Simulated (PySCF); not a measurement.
## Electronic structure of C3H4FP (SMILES C=C/P=C/F) in real space

Input file:

```
{"job": {"kind": "nmr", "xc": "PBE0", "basis": "pcSseg-1"}, "charge": 0, "multiplicity": 1}
C     -1.896286     0.324829    -0.246772
C     -0.615765    -0.010700    -0.154238
P      0.605525     0.517512    -1.379825
C      1.941815    -0.217538    -0.685450
F      3.157641    -0.118335    -1.244259
H     -2.623989     0.009932     0.483401
H     -2.264907     0.928929    -1.059175
H     -0.262618    -0.618935     0.669929
H      1.972146    -0.809700     0.222339
```

Run with:

```sh
OMP_NUM_THREADS=1 python probes_run.py task.json out
```

Geometry: GFN2-xTB.

Level of theory: PySCF, PBE0/pcSseg-1, SCF density, gas phase, non-relativistic.

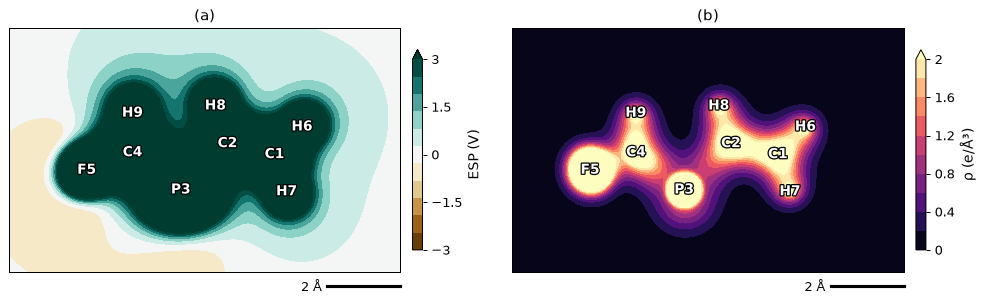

Figure 1. (a) molecular electrostatic potential; (b) electron density on the molecular plane.

Read the bonding off the picture.

Answer.
- The section cuts through C, P, F and H sites.
- C–C (1.33 Å): ρ is about 2.3 e/Å³ halfway.
- C–F (1.34 Å): the density is about 2.3 e/Å³ at the midpoint.
- C–P (1.68 Å): ρ is about 1.4 e/Å³ halfway.
- C–H (1.08 Å): ρ is about 2 e/Å³ halfway.
- C–P (1.81 Å): ρ at the midpoint is about 1.2 e/Å³.
- In this plane, outside the dense part of the molecule, the potential is most negative (−0.7 V) near F5.

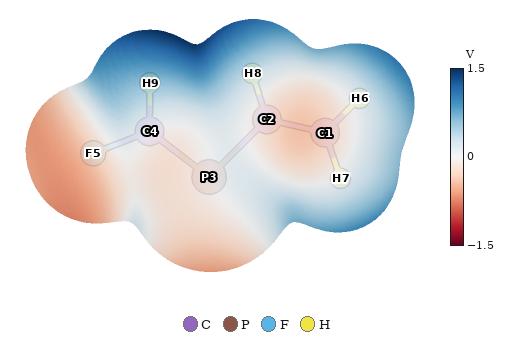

Figure 2. The electrostatic potential painted on the density surface at 0.002 e/bohr³, seen across its widest extent; the colour scale runs from red (negative) to blue (positive).

Describe the electrostatic potential map.

Answer. The most negative region (about −0.7 V) lies over F5, the most positive (about +1.5 V) over H8 and H9.

How polar is the molecule by this calculation?

Answer. Its dipole moment is 2.17 D.

The PBE0/pcSseg-1 NMR shielding run behind this (9 atoms in its input) took 16 s on one thread of Arm Neoverse N1, with a peak memory of 0.49 GiB. The host was shared with other jobs.
